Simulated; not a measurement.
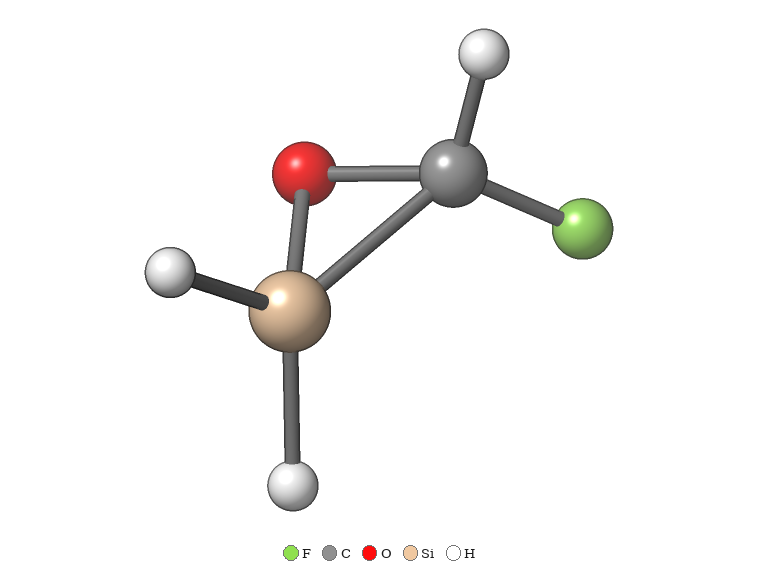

The structure as it stands in the input.

The calculation was set up as follows.

```yaml
crystal:
  periodic: [false, false, false]
  atoms:
    - {symbol: F, position_ang: [-0.078131, -1.493443, 1.283225]}
    - {symbol: C, position_ang: [0.515395, -0.495261, 0.575971]}
    - {symbol: O, position_ang: [0.479084, -0.722842, -0.822745]}
    - {symbol: Si, position_ang: [-0.469811, 0.618390, -0.472093]}
    - {symbol: H, position_ang: [1.518029, -0.326363, 0.966670]}
    - {symbol: H, position_ang: [-1.929469, 0.436578, -0.596330]}
    - {symbol: H, position_ang: [0.026202, 1.915039, -0.980197]}
basis:
  gaussian: {orbitals: def2-SVP}
magnetization: {spin_polarized: true, initial_magnetization: 0}
hamiltonian: {xc: {name: BLYP}}
md: {timestep: 0.5 fs, n_steps: 20, ensemble: nve, temperature: 1500, initial_velocities: maxwell_boltzmann, seed: 772}
```

It was started with:

```sh
dft run in.yaml --threads 2 --pin off --events-out ev --progress --plain --max-ram 4352MiB
```

What the program printed (its end):

```
mean field -13717.40322842 eV, -504.1052706547 hartree, gradient 7.1e-6 eV, S^2 0.000000; 1 other end points of the search recorded, 0 dependent functions left out
the calculation of the forces begins
reference -13717.40349639 eV, -504.1052805023 hartree; 20, 20 occupied and 55, 55 virtual orbitals, 819 factors
md step    20: t =    10.00 fs  T =   372.3 K  F+E_penalty+E_count = -13717.40322842 eV  E_kin = 0.240630 eV  conserved = -13717.16259844 eV  (29 SCF iters)
Total energy: -13717.40349639 eV, -504.1052805023 hartree
Atom 0 at    -0.055177    -1.484706     1.312455 Å, force    -0.663092    -1.549264     0.847106 eV/Å
Atom 1 at     0.483260    -0.504815     0.621681 Å, force    -1.132488     0.292929    -1.854550 eV/Å
Atom 2 at     0.454823    -0.727650    -0.913937 Å, force     1.242928    -0.482846     1.419448 eV/Å
Atom 3 at    -0.458876     0.602553    -0.452933 Å, force    -1.009791     3.568979    -1.897080 eV/Å
Atom 4 at     1.391428    -0.179594     1.057844 Å, force     1.915618     0.264033     0.322311 eV/Å
Atom 5 at    -1.882930     0.458463    -1.008032 Å, force     0.421836     0.135099     0.584322 eV/Å
Atom 6 at     0.136942     2.213136    -0.841683 Å, force    -0.775011    -2.228930     0.578442 eV/Å
Dipole moment:    -0.066004     0.289200     0.215234 e Å
```

The run converged.

Cost: the run behind this (7 atoms in its input) needed 34 s on 2 threads of Arm Neoverse V1. The host was shared, and the program was a development build.
